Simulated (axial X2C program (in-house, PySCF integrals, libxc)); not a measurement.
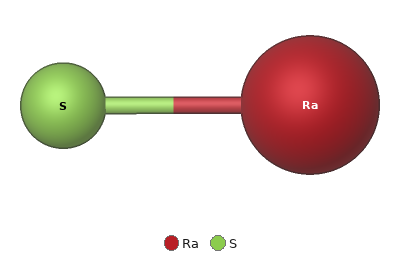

*The molecule at the reference distance of 2.807 Å.*

# Run report: RaS⁺, relativistic diatomic calculation

- system: RaS⁺, single determinant with M_S = 1/2 and |Λ| = 1.
- method: BP86, spin-free X2C-1e, Ra dyall-cv3z, S dyall-av3z (cores contracted) (axial X2C program (in-house, PySCF integrals, libxc))

Input file:
```
{"zs": [88, 16], "q": 1, "bas": ["dyall-cv3z", "dyall-av3z"], "levels": ["PBE0", "HF", "BP86"], "cc": true, "r0": 2.67, "thr": -2.0, "nmax": 90, "npts": 10, "nst": 2, "ntry": 6}
```

The line is the task of a batch: nuclear charges, charge, bases, the levels to run, a first guess of the distance and further settings. This report covers BP86 without spin-orbit coupling. The log is that of the reference distance 2.807 Å.

Hardware: 1 thread of Arm Neoverse V2, 24 GiB of memory available, shared host.

Launched within a batch (the task file carries these settings):
```bash
python <driver script> task.json out
```

Log:
```
spin-free X2C-1e  BP86
basis functions 241  fitting functions 1255  grid points 5084
iter        total energy     max residual
   1     -25383.819202762     3.41e-01
   2     -25383.824050822     6.26e-03
   3     -25383.824563859     2.41e-02
   4     -25383.824630131     1.44e-03
   5     -25383.824633743     1.43e-03
   6     -25383.824634306     2.32e-04
   7     -25383.824634392     1.84e-04
   8     -25383.824634410     4.97e-05
   9     -25383.824634413     2.89e-05
  10     -25383.824634414     1.04e-05
converged
one-electron -35055.64653335  Coulomb 9882.81198979  exact exchange 0.00000000  xc functional -476.42703883  nuclear repulsion 265.43694798
```

The points of the curve:

| R (Å) | E (hartree) | dipole (D; origin at the first atom, positive when the second is positive) | highest filled (eV) | lowest empty (eV) |
| --- | --- | --- | --- | --- |
| 2.639 | −25383.818666 | −4.21 | −9.75 | −9.75 |
| 2.723 | −25383.823071 | −4.59 | −9.52 | −9.52 |
| 2.807 | −25383.824634 | −4.95 | −9.32 | −9.32 |
| 2.905 | −25383.823760 | −5.33 | −9.10 | −9.10 |
| 3.003 | −25383.820761 | −5.69 | −8.90 | −8.90 |

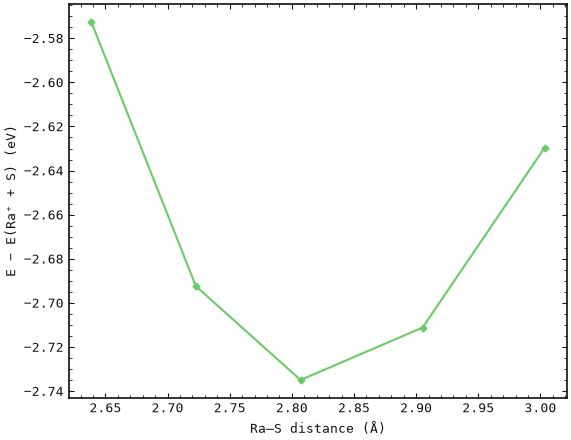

*Energy at 5 bond lengths, for one set of occupations held fixed; the line joins the points.*

A polynomial of degree 3 through 5 points gives rₑ = 2.822 Å, ωₑ = 276.2 cm⁻¹ and Bₑ = 0.07556 cm⁻¹. The minimum lies 2.74 eV below Ra⁺ + S, each computed as one determinant at the same level.

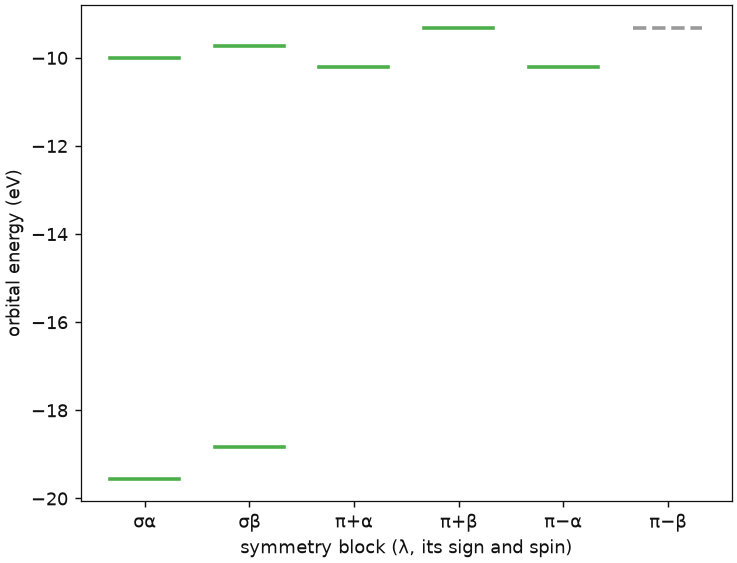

*Orbital energies near the frontier at 2.81 Å, filled (solid) and empty (dashed); a label such as π−α means λ = −1 and α spin.*

The highest filled orbital (π+β; 83 % S p, 11 % Ra d) lies at −9.32 eV, the lowest empty one (π−β; 83 % S p, 11 % Ra d) at −9.32 eV.

Results in brief:

- outcome: converged
- bond length rₑ: 2.822 Å
- ωₑ: 276.2 cm⁻¹
- energy at the minimum: −25383.82467 hartree
- depth below the fragments: 2.74 eV
- largest ⟨S²⟩ along the curve: 0.76
- wall time: 3.7 s
- peak memory: 1.1 GiB

Remarks:

Limits: 5 of the 10 points asked for were kept; the highest filled and lowest empty levels coincide, as for a half-filled degenerate pair.
